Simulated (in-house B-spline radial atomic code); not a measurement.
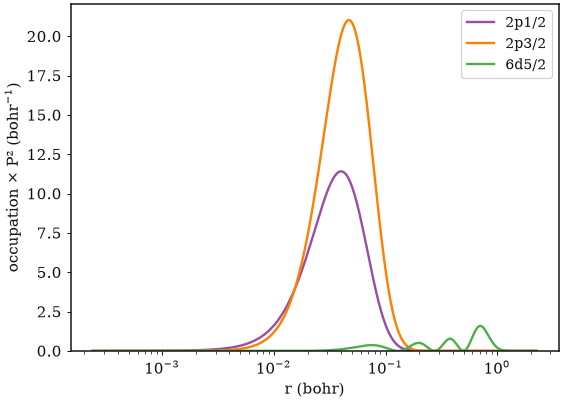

System: Po⁷⁷⁺ (Z = 84, 7 electrons), configuration [He] 2s2 2p2 6d1 (open shells shared over both j by 2j + 1). Level of theory: Dirac-Hartree-Fock, average of configuration, Fermi nucleus, basis-set limit. Computed with an in-house B-spline radial code.

The plot shows the radial probability densities P² (large components) of 2p1/2, 2p3/2 and 6d5/2, each times its occupation.

> Read the plot.

2p1/2: outer maximum at 0.0394 bohr, ⟨r⟩ = 0.0510 bohr, 0 nodes, eigenvalue −24.91 keV; 2p3/2: outer maximum at 0.0469 bohr, ⟨r⟩ = 0.0594 bohr, 0 nodes, eigenvalue −22.27 keV; 6d5/2: outer maximum at 0.704 bohr, ⟨r⟩ = 0.642 bohr, 3 nodes, eigenvalue −2334 eV.

Cost: the run behind this needed 0.31 s of wall time on one thread (processor not recorded).
